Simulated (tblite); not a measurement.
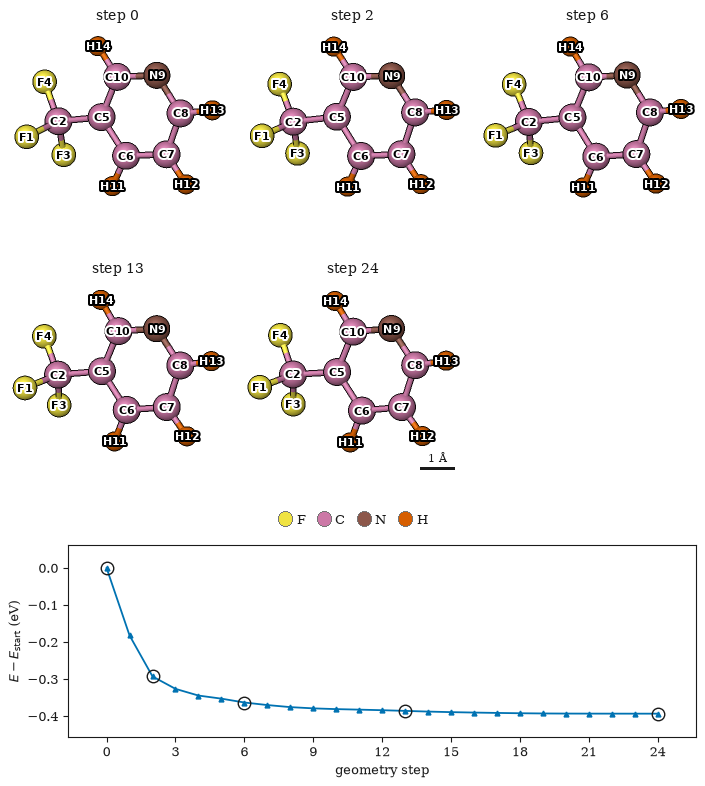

Frames of a relaxation of C6H4F3N, marked on the history of the run. The picture is a ball-and-stick view, seen from a free direction.

The calculation used tblite 0.8.0, GFN2-xTB geometry optimisation, gas phase. 

Describe the path.

Answer. The atom that moves furthest after the best rigid fit is F3 (0.21 Å). By element the largest moves are F 0.21 Å, H 0.13 Å, C 0.06 Å, N 0.02 Å. Among the contacts that change: F1–C2 1.408 → 1.347 Å, N9–C10 1.356 → 1.318 Å, C8–N9 1.353 → 1.321 Å, C8–H13 1.107 → 1.081 Å. Among the angles between lasting bonds that change: F3–C2–F4 112.8° → 106.7°, F1–C2–C5 106.1° → 111.9°, F3–C2–C5 107.0° → 112.3°. Over 24 geometry steps the energy falls by 0.393 eV. From step 0 to 2: F4 moves most (0.07 Å), energy −0.292 eV. From step 2 to 6: F3 moves most (0.06 Å), energy −0.070 eV. From step 6 to 13: F3 moves most (0.06 Å), energy −0.023 eV. From step 13 to 24: F4 moves most (0.06 Å), energy −0.008 eV.

```
step  E − E(0), eV
   0        0.0000
   1       -0.1819
   2       -0.2925
   3       -0.3260
   4       -0.3440
   5       -0.3524
   6       -0.3628
   7       -0.3697
   8       -0.3752
   9       -0.3786
  10       -0.3806
  11       -0.3820
  12       -0.3836
  13       -0.3854
  14       -0.3872
  15       -0.3888
  16       -0.3899
  17       -0.3909
  18       -0.3918
  19       -0.3923
  20       -0.3926
  21       -0.3928
  22       -0.3928
  23       -0.3929
  24       -0.3929
```
